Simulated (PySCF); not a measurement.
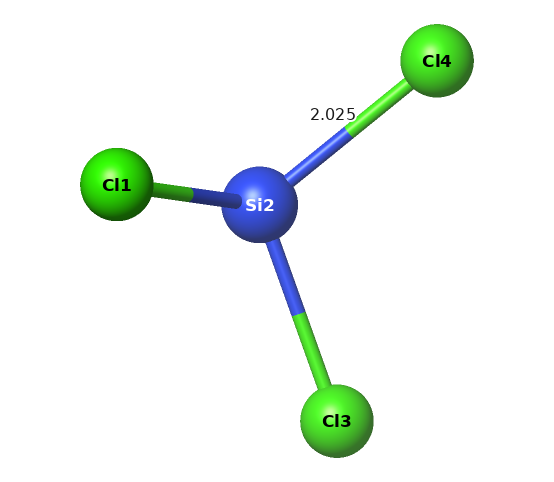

Bond lengths are marked in Å; every bond is drawn as one stick. The species is neutral and a spin doublet. The geometry was computed by an optimisation with GFN2-xTB. No frequency run is at hand to confirm it as a minimum.

Q: Which of the marked bonds are single, double, triple or aromatic?

A: Si2–Cl4 single. This is one Lewis structure.

Q: Write the SMILES.

A: Cl[Si](Cl)Cl

The calculation behind this (4 atoms in its input) needed 14 s of wall time on one thread (processor not recorded).
